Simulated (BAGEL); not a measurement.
# AlHBrF (SMILES [F][AlH][Br]): B3LYP/cc-pVDZ (density fitting with qzvpp-jkfit)

Aim: the energy change on altering one bond length of AlHBrF at B3LYP/cc-pVDZ (density fitting with qzvpp-jkfit), from 2 runs. 

The results are computed with BAGEL 1.2.2.

8 further runs of the same task are left out: 2 for a known fault of the program, 5 that didn't finish, 1 set aside as unsound or not needed.

## Step 1: The molecule

AlHBrF: 4 atoms, total charge 0, spin state singlet. As SMILES, `[F][AlH][Br]`. The shape is that of a PBE0-D4/def2-TZVP optimisation.

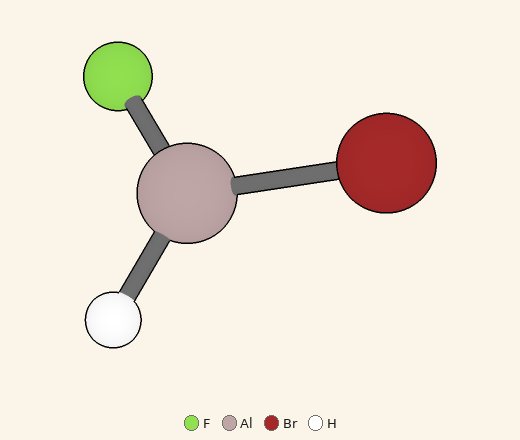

The structure, seen from a chosen angle (fluorine green, aluminium light grey, bromine red, hydrogen white).

## Step 2: The energy at B3LYP/cc-pVDZ (density fitting with qzvpp-jkfit)

input.json reads:

```json
{ "bagel" : [

{
  "title" : "molecule",
  "basis" : "cc-pvdz.json",
  "df_basis" : "qzvpp-jkfit",
  "angstrom" : true,
  "geometry" : [
    { "atom" : "F", "xyz" : [       0.779100,      -0.805100,       1.280100 ] },
    { "atom" : "Al", "xyz" : [       0.132300,       0.076200,       0.056400 ] },
    { "atom" : "Br", "xyz" : [      -1.566600,      -0.822700,      -1.088000 ] },
    { "atom" : "H", "xyz" : [       0.710500,       1.491300,      -0.268800 ] }
  ]
},

{ "title" : "ks", "xc_func" : "b3lyp" },

{ "title" : "print", "file" : "orbitals.molden", "orbitals" : true }

]}
```

The basis set cc-pVDZ is read from a file made from the Basis Set Exchange's data (not shown).

Started as:

```console
$ BAGEL_NUM_THREADS=1 BAGEL input.json > input.out
```

Output:

```text
* using 1 threads per process

  ===============================================================
  ===============================================================

  *** Geometry ***

  { "atom" : "F", "xyz" : [      1.472286,     -1.521419,      2.419038 ] },
  { "atom" : "Al", "xyz" : [      0.250011,      0.143997,      0.106581 ] },
  { "atom" : "Br", "xyz" : [     -2.960445,     -1.554678,     -2.056022 ] },
  { "atom" : "H", "xyz" : [      1.342650,      2.818149,     -0.507958 ] },

  Number of auxiliary basis functions:      489

  Since a DF basis is specified, we compute 2- and 3-index integrals:
    o Being stored without compression. Storage requirement is 0.016 GB

  Number of basis functions:       64
  Number of electrons      :       58

    * METHOD: MOLECULE                             0.18

  *** Kohn-Sham DFT ***

    * Removing 5465 points whose weight is below 1.00e-10
    * Grid points: 54159

  === Nuclear Repulsion ===
   207.0286008445

       - DIIS with orbital gradients will be used.

  === KS iteration (b3lyp / cc-pvdz.json) ===
      0      -2862.04969948          0.07047927           0.19
      1      -2527.03312840          0.31531396           0.17
      2      -2770.21344131          0.10763870           0.16
      3      -2744.43400963          0.19930732           0.15
      4      -2895.74666826          0.09927772           0.16
      5      -2903.34209994          0.07689943           0.16
      6      -2909.85511640          0.06758963           0.16
      7      -2914.51301543          0.06511293           0.16
      8      -2868.31107120          0.07431972           0.16
      9      -2899.87047753          0.13687225           0.16
     10      -2900.52564728          0.13854403           0.16
     11      -2898.46811232          0.11550176           0.16
     12      -2898.08677791          0.11380296           0.16
     13      -2892.32794478          0.10242435           0.16
     14      -2866.11718437          0.06570832           0.16
     15      -2747.23143675          0.26940282           0.16
     16      -2745.30625449          0.22786480           0.16
     17      -2744.75682684          0.22986283           0.16
     18      -2747.15248092          0.24375922           0.16
     19      -2676.46017158          0.42804795           0.16
     20      -2782.06507137          0.40673595           0.16
     21      -2863.24552086          0.04853604           0.16
     22      -2650.55473011          0.38344792           0.16
     23      -2647.47146596          0.36456328           0.16
     24      -2648.97154101          0.37977981           0.16
     25      -2650.86413716          0.39038861           0.16
     26      -2649.60738588          0.38438606           0.16
     27      -2799.63973944          0.11814430           0.16
     28      -2758.59402672          0.20149544           0.16
     29      -2894.58555245          0.09766245           0.16
     30      -2913.19692132          0.06288565           0.16
     31      -2916.71125835          0.02781274           0.16
     32      -2916.96764203          0.01903402           0.16
     33      -2917.17408733          0.00302291           0.16
     34      -2917.17702387          0.00092562           0.16
     35      -2917.17770267          0.00011012           0.16
     36      -2917.17770773          0.00003580           0.16
     37      -2917.17770833          0.00000687           0.16
     38      -2917.17770836          0.00000079           0.16
     39      -2917.17770836          0.00000034           0.16
     40      -2917.17770836          0.00000010           0.16
     41      -2917.17770836          0.00000002           0.16
     42      -2917.17770836          0.00000001           0.16
    * SCF iteration converged.

    * Permanent dipole moment:
           (   -0.048433,    -0.420098,     0.221254) a.u.

    * METHOD: KS                                   7.08

    * METHOD: PRINT                                0.01

  ===============================================================
```

It took 7.5 s on 1 thread of Arm Neoverse V2, shared host; peak memory 0.22 GiB.

## Step 3: The distorted shape

dft.json reads:

```json
{ "bagel" : [

{
  "title" : "molecule",
  "basis" : "cc-pvdz.json",
  "df_basis" : "qzvpp-jkfit",
  "angstrom" : true,
  "geometry" : [
    { "atom" : "F", "xyz" : [       1.102493,      -1.245741,       1.891937 ] },
    { "atom" : "Al", "xyz" : [       0.132300,       0.076200,       0.056400 ] },
    { "atom" : "Br", "xyz" : [      -1.566600,      -0.822700,      -1.088000 ] },
    { "atom" : "H", "xyz" : [       0.710500,       1.491300,      -0.268800 ] }
  ]
},

{
  "title" : "ks",
  "xc_func" : "b3lyp"
},

{
  "title" : "print",
  "file" : "orbitals.molden",
  "orbitals" : true
}

]}
```

The basis set cc-pVDZ is read from a file made from the Basis Set Exchange's data (not shown).

Started as:

```console
$ BAGEL_NUM_THREADS=1 BAGEL dft.json > dft.out
```

Output:

```text
* using 1 threads per process

  ===============================================================
  ===============================================================

  *** Geometry ***

  { "atom" : "F", "xyz" : [      2.083410,     -2.354109,      3.575243 ] },
  { "atom" : "Al", "xyz" : [      0.250011,      0.143997,      0.106581 ] },
  { "atom" : "Br", "xyz" : [     -2.960445,     -1.554678,     -2.056022 ] },
  { "atom" : "H", "xyz" : [      1.342650,      2.818149,     -0.507958 ] },

  Number of auxiliary basis functions:      489

  Since a DF basis is specified, we compute 2- and 3-index integrals:
    o Being stored without compression. Storage requirement is 0.016 GB

  Number of basis functions:       64
  Number of electrons      :       58

    * METHOD: MOLECULE                             0.17

  *** Kohn-Sham DFT ***

    * Removing 4870 points whose weight is below 1.00e-10
    * Grid points: 54754

  === Nuclear Repulsion ===
   185.5175398582

       - DIIS with orbital gradients will be used.

  === KS iteration (b3lyp / cc-pvdz.json) ===
      0      -2862.57129814          0.06435959           0.18
      1      -2490.40997317          0.53757246           0.15
      2      -2803.75080745          0.12914704           0.14
      3      -2731.11443100          0.29250620           0.14
      4      -2745.71786807          0.18532863           0.14
      5      -2900.49655858          0.08934537           0.14
      6      -2914.32291883          0.05758080           0.14
      7      -2916.91064389          0.01670076           0.14
      8      -2916.89383092          0.02084987           0.14
      9      -2917.01427243          0.00920807           0.14
     10      -2917.06710349          0.00267861           0.14
     11      -2917.07070443          0.00064656           0.14
     12      -2917.07093575          0.00007122           0.14
     13      -2917.07093832          0.00001704           0.14
     14      -2917.07093844          0.00000517           0.14
     15      -2917.07093846          0.00000140           0.14
     16      -2917.07093846          0.00000081           0.14
     17      -2917.07093846          0.00000033           0.14
     18      -2917.07093846          0.00000014           0.14
     19      -2917.07093846          0.00000004           0.14
     20      -2917.07093846          0.00000001           0.14
     21      -2917.07093846          0.00000000           0.14
    * SCF iteration converged.

    * Permanent dipole moment:
           (    0.507930,    -0.987960,     1.151388) a.u.

    * METHOD: KS                                   3.32

    * METHOD: PRINT                                0.01

  ===============================================================
```

Wall time 3.9 s (1 thread of Arm Neoverse V2, shared host); peak memory 0.23 GiB.

## Step 4: Summary of results

At B3LYP/cc-pVDZ (density fitting with qzvpp-jkfit):

| quantity | value |
| --- | --- |
| first shape: total energy | -2917.17771 Eh |
| first shape: dipole moment | 1.21 D |
| first shape: HOMO energy | -8.47 eV |
| first shape: LUMO energy | -1.43 eV |
| first shape: HOMO–LUMO gap | 7.03 eV |
| distorted shape: total energy | -2917.07094 Eh |
| distorted shape: dipole moment | 4.07 D |
| distorted shape: HOMO energy | -7.73 eV |
| distorted shape: LUMO energy | -2.77 eV |
| distorted shape: HOMO–LUMO gap | 4.96 eV |
| energy change with the F1–Al2 bond stretched from 1.641 to 2.461 Å | 2.905 eV |

What this shows: With the F1–Al2 bond stretched from 1.641 to 2.461 Å the energy rises by 2.91 eV (280 kJ/mol). The first shape isn't relaxed at this level, so the change isn't measured from a minimum.
